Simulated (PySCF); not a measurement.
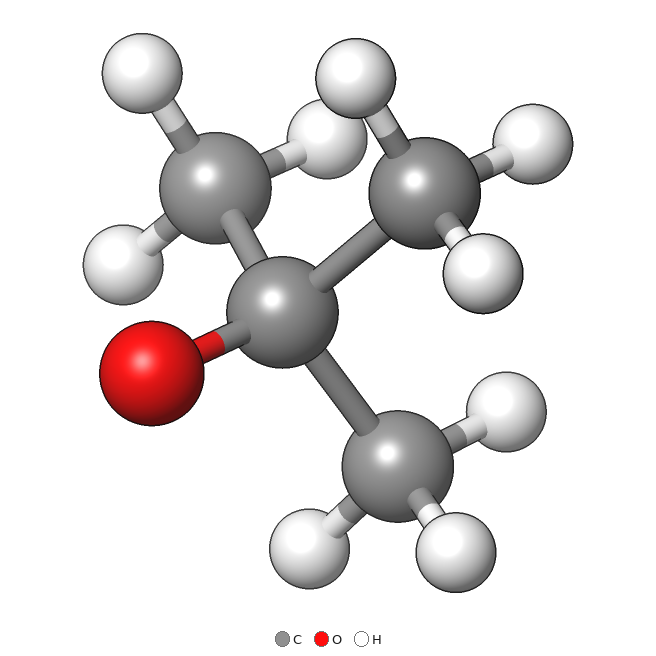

Charge −1, singlet. The geometry was computed by an optimisation with GFN2-xTB. No frequency run is at hand to confirm it as a minimum. Level of theory: CAM-B3LYP/def2-SVPD, gas phase (PySCF 2.14.0).

Question: What is the HOMO energy (Kohn–Sham orbital)?

Answer: −1.37 eV.

Question: Give the mean static polarisability at this level.

Answer: 73.6 bohr³.

Run time: the TDDFT CAM-B3LYP/def2-SVPD run behind this (14 atoms in its input) took 22 s of wall time on one thread (processor not recorded).
